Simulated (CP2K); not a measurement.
**MNDO run of C7H14 (1-heptene)**

Aim: the vertical electron affinity of C7H14 (1-heptene) at MNDO, from 2 runs. 

The calculation is run with CP2K 2026.2.

4 further runs of the same task are left out: 4 that didn't finish.

## 1. The system as given

The species is C7H14 (21 atoms), meant as a singlet with charge 0. SMILES: `C=CCCCCC`. The shape is that of a GFN2-xTB optimisation. This is one conformer, not always the lowest.

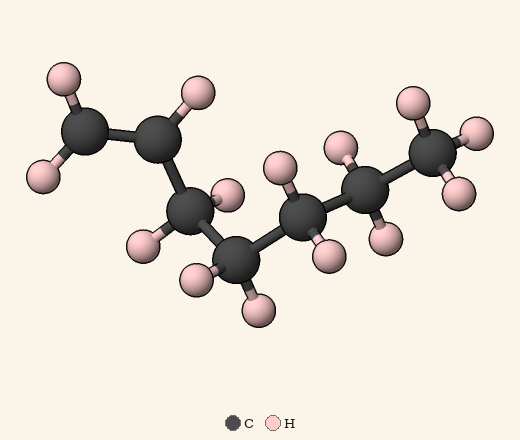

Viewed from a chosen angle; carbon dark grey, hydrogen pink.

## 2. Energy and gradient at MNDO

Input file gas.inp:

```
&FORCE_EVAL
    METHOD QS
    &DFT
        &QS
            METHOD MNDO
            EPS_DEFAULT 1.0E-10
            &SE
                &COULOMB
                    CUTOFF [angstrom] 50
                    RC_RANGE [angstrom] 0
                &END COULOMB
                &EXCHANGE
                    CUTOFF [angstrom] 50
                    RC_RANGE [angstrom] 0
                &END EXCHANGE
            &END SE
        &END QS
        &POISSON
            PERIODIC NONE
            POISSON_SOLVER ANALYTIC
        &END POISSON
        &SCF
            SCF_GUESS ATOMIC
            EPS_SCF 1.0E-07
            MAX_SCF 100
            ADDED_MOS 2
            &DIAGONALIZATION
                ALGORITHM STANDARD
            &END DIAGONALIZATION
            &MIXING
                METHOD DIRECT_P_MIXING
                ALPHA 0.4
            &END MIXING
        &END SCF
        &PRINT
            &MOMENTS
                PERIODIC F
                REFERENCE COM
                MAX_MOMENT 1
            &END MOMENTS
            &MO ON
                ENERGIES T
                OCCUPATION_NUMBERS T
                NDIGITS 6
                &EACH
                    QS_SCF 0
                &END EACH
                ADD_LAST NUMERIC
            &END MO
            &HIRSHFELD OFF
            &END HIRSHFELD
        &END PRINT
    &END DFT
    &SUBSYS
        &CELL
            ABC 19.4 15.7 15.1
            PERIODIC NONE
        &END CELL
        &COORD
            C     -3.212370     0.520000    -0.401080
            C     -1.954520     0.221140    -0.663600
            C     -1.287300    -1.053330    -0.251350
            C     -0.389620    -0.867500     0.981040
            C      0.702780     0.189650     0.818220
            C      1.707290    -0.130370    -0.286420
            C      2.825900     0.903230    -0.339990
            H     -3.857870    -0.162410     0.127340
            H     -3.655400     1.453390    -0.705610
            H     -1.333430     0.925760    -1.200130
            H     -0.689000    -1.436210    -1.080570
            H     -2.047000    -1.800410    -0.010000
            H      0.074400    -1.828120     1.219140
            H     -1.021180    -0.584180     1.826610
            H      1.241380     0.271510     1.766440
            H      0.242870     1.160090     0.621660
            H      1.201280    -0.153190    -1.253050
            H      2.134580    -1.120350    -0.109800
            H      3.364450     0.934390     0.604660
            H      2.419350     1.893770    -0.533000
            H      3.533380     0.663140    -1.130510
        &END COORD
        &TOPOLOGY
            &CENTER_COORDINATES
            &END CENTER_COORDINATES
        &END TOPOLOGY
    &END SUBSYS
    &PRINT
        &FORCES ON
        &END FORCES
    &END PRINT
&END FORCE_EVAL
&GLOBAL
    PROJECT_NAME gas
    RUN_TYPE ENERGY_FORCE
    PRINT_LEVEL MEDIUM
&END GLOBAL
```

The run is started by

```
$ OMP_NUM_THREADS=1 cp2k.psmp gas.inp > gas.out
```

The log of the run (excerpt; [...] marks lines left out):

```text
CP2K| version string:                                       CP2K version 2026.2
[...]
 GLOBAL| Method name                                                        CP2K
[...]
 GLOBAL| Run type                                                   ENERGY_FORCE
[...]
                             - Atoms:                                         21
[...]
                             - Spherical basis functions:                     42
[...]
 Number of electrons:                                                         42
[...]
     1 P_Mix/Diag. 0.40E+00    0.0     0.76884109       -26.1865619759 -2.62E+01
[...]
    15 DIIS/Diag.  0.58E-07    0.0     0.00000009       -40.2027751546 -1.35E-12
  *** SCF run converged in    15 steps ***
  Core-core repulsion energy [eV]:                           4105.46015782024006
  Core Hamiltonian energy [eV]:                             -1630.04687276439267
  Two-electron integral energy [eV]:                        -7138.77286377102973
  Electronic energy [eV]:                                   -5199.43330464990777
  Total energy [eV]:                                        -1093.97314682966748
  Atomic reference energy [eV]:                              1093.69653362538224
  Heat of formation [kcal/mol]:                                -6.37885253374924
[...]
 SE_DIPOLE| Moment [Debye]          0.01526093      -0.01715620      -0.01257145
 SE_DIPOLE| Derivative [a.u.]       0.00000000       0.00000000       0.00000000
 ENERGY| Total FORCE_EVAL ( QS ) energy [hartree]            -40.202775154563994
 FORCES| Atomic forces [hartree/bohr]
 FORCES|   Atom     x               y               z               |f|
 FORCES|      1 -1.92286346E-02  4.68595671E-03  2.51897539E-03   1.99510354E-02
 FORCES|      2  1.60167144E-02 -6.15833959E-03 -5.82339895E-03   1.81210448E-02
 FORCES|      3  1.83786430E-03  1.14139724E-02  7.61561267E-03   1.38439181E-02
 FORCES|      4 -7.68539400E-04  4.61548404E-03 -1.03109997E-02   1.13229882E-02
 FORCES|      5 -1.02752268E-03 -1.18324035E-02 -2.24943912E-03   1.20880748E-02
 FORCES|      6  6.68892503E-03  1.19499685E-02  7.09226369E-03   1.54221811E-02
 FORCES|      7 -5.64078588E-03 -7.23961868E-03 -1.22208147E-03   9.25872707E-03
 FORCES|      8 -1.14087329E-02 -2.17204008E-03  5.06117383E-03   1.26685605E-02
 FORCES|      9 -7.23476616E-03  7.69057608E-03 -1.56765648E-03   1.06744718E-02
 FORCES|     10  5.82767608E-03  6.19016505E-03 -7.43701230E-03   1.12955347E-02
 FORCES|     11  5.13524579E-03 -9.06366062E-03 -1.39680203E-02   1.74248754E-02
 FORCES|     12 -9.39517553E-03 -1.52690634E-02  1.84467138E-03   1.80226644E-02
 FORCES|     13  4.99484913E-03 -1.48715743E-02  5.85359776E-03   1.67444572E-02
[...]
```

Run time: 0.24 s. Hardware: 1 thread of Arm Neoverse V2, shared host.

## 3. The doublet anion

Input file qs.inp:

```
&GLOBAL
    PROJECT_NAME qs
    RUN_TYPE ENERGY_FORCE
    PRINT_LEVEL MEDIUM
&END GLOBAL
&FORCE_EVAL
    METHOD QUICKSTEP
    &DFT
        CHARGE -1
        MULTIPLICITY 2
        UKS T
        &QS
            METHOD MNDO
            EPS_DEFAULT 1.0E-10
            &SE
                &COULOMB
                    CUTOFF [angstrom] 50
                    RC_RANGE [angstrom] 0
                &END COULOMB
                &EXCHANGE
                    CUTOFF [angstrom] 50
                    RC_RANGE [angstrom] 0
                &END EXCHANGE
            &END SE
        &END QS
        &POISSON
            PERIODIC NONE
            POISSON_SOLVER ANALYTIC
        &END POISSON
        &SCF
            SCF_GUESS ATOMIC
            EPS_SCF 1.0E-07
            MAX_SCF 100
            ADDED_MOS 4
            &DIAGONALIZATION
                ALGORITHM STANDARD
            &END DIAGONALIZATION
            &MIXING
                METHOD DIRECT_P_MIXING
                ALPHA 0.4
            &END MIXING
        &END SCF
        &PRINT
            &MOMENTS
                PERIODIC F
                REFERENCE COM
                MAX_MOMENT 1
            &END MOMENTS
            &MO ON
                ENERGIES T
                OCCUPATION_NUMBERS T
                NDIGITS 6
                &EACH
                    QS_SCF 0
                &END EACH
                ADD_LAST NUMERIC
            &END MO
            &HIRSHFELD OFF
            &END HIRSHFELD
        &END PRINT
    &END DFT
    &SUBSYS
        &CELL
            ABC 19.4 15.7 15.1
            PERIODIC NONE
        &END CELL
        &COORD
            C     -3.212370     0.520000    -0.401080
            C     -1.954520     0.221140    -0.663600
            C     -1.287300    -1.053330    -0.251350
            C     -0.389620    -0.867500     0.981040
            C      0.702780     0.189650     0.818220
            C      1.707290    -0.130370    -0.286420
            C      2.825900     0.903230    -0.339990
            H     -3.857870    -0.162410     0.127340
            H     -3.655400     1.453390    -0.705610
            H     -1.333430     0.925760    -1.200130
            H     -0.689000    -1.436210    -1.080570
            H     -2.047000    -1.800410    -0.010000
            H      0.074400    -1.828120     1.219140
            H     -1.021180    -0.584180     1.826610
            H      1.241380     0.271510     1.766440
            H      0.242870     1.160090     0.621660
            H      1.201280    -0.153190    -1.253050
            H      2.134580    -1.120350    -0.109800
            H      3.364450     0.934390     0.604660
            H      2.419350     1.893770    -0.533000
            H      3.533380     0.663140    -1.130510
        &END COORD
        &TOPOLOGY
            &CENTER_COORDINATES
            &END CENTER_COORDINATES
        &END TOPOLOGY
    &END SUBSYS
    &PRINT
        &FORCES ON
        &END FORCES
    &END PRINT
&END FORCE_EVAL
```

The run is started by

```
$ OMP_NUM_THREADS=1 cp2k.psmp qs.inp > qs.out
```

The log of the run (excerpt; [...] marks lines left out):

```text
CP2K| version string:                                       CP2K version 2026.2
[...]
 GLOBAL| Method name                                                        CP2K
[...]
 GLOBAL| Run type                                                   ENERGY_FORCE
[...]
                             - Atoms:                                         21
[...]
                             - Spherical basis functions:                     42
[...]
 Number of electrons:                                                         22
[...]
     1 P_Mix/Diag. 0.40E+00    0.0     0.38477721       -26.3609743754 -2.64E+01
[...]
    23 DIIS/Diag.  0.86E-07    0.0     0.00000006       -40.1739443193 -3.98E-13
  *** SCF run converged in    23 steps ***
  Core-core repulsion energy [eV]:                           4105.46015782024006
  Core Hamiltonian energy [eV]:                             -1653.09168299134672
  Two-electron integral energy [eV]:                        -7091.11418946733738
  Electronic energy [eV]:                                   -5198.64877772501586
  Total energy [eV]:                                        -1093.18861990477535
  Atomic reference energy [eV]:                              1093.69653362538224
  Heat of formation [kcal/mol]:                                11.71276957653709
[...]
 SE_DIPOLE| Moment [Debye]         -9.64799744       1.04478230      -1.92423693
 SE_DIPOLE| Derivative [a.u.]       0.00000000       0.00000000       0.00000000
 ENERGY| Total FORCE_EVAL ( QS ) energy [hartree]            -40.173944319313904
[...]
```

Run time: 0.28 s. Hardware: 1 thread of Arm Neoverse V2, shared host.

## 4. Summary of results

Level: MNDO.

| quantity | value |
| --- | --- |
| singlet C7H14: total energy | -40.20278 Eh |
| singlet C7H14: dipole moment | 0.03 D |
| singlet C7H14: HOMO energy | -10.08 eV |
| singlet C7H14: LUMO energy | 1.21 eV |
| singlet C7H14: HOMO–LUMO gap | 11.29 eV |
| singlet C7H14: heat of formation at this unrelaxed shape | -6.4 kcal/mol |
| singlet C7H14: largest force on an atom | 1.026 eV/Å |
| doublet anion: total energy | -40.17394 Eh |
| doublet anion: HOMO energy (highest over α and β) | 0.36 eV |
| doublet anion: LUMO energy (lowest over α and β) | 6.79 eV |
| doublet anion: heat of formation at this unrelaxed shape | 11.7 kcal/mol |
| doublet anion: largest force on an atom | 4.975 eV/Å |
| vertical electron affinity (to the doublet anion) | -0.785 eV |

What this shows: The anion lies 0.78 eV (75.7 kJ/mol) above the neutral: the electron isn't bound at this level. The largest force (singlet C7H14) is 1.03 eV/Å: the shape isn't a stationary point for this species at this level. The HOMO (doublet anion) lies at positive energy, 0.36 eV: the electron is unbound at this level or held by a compact basis; values depend on the basis.
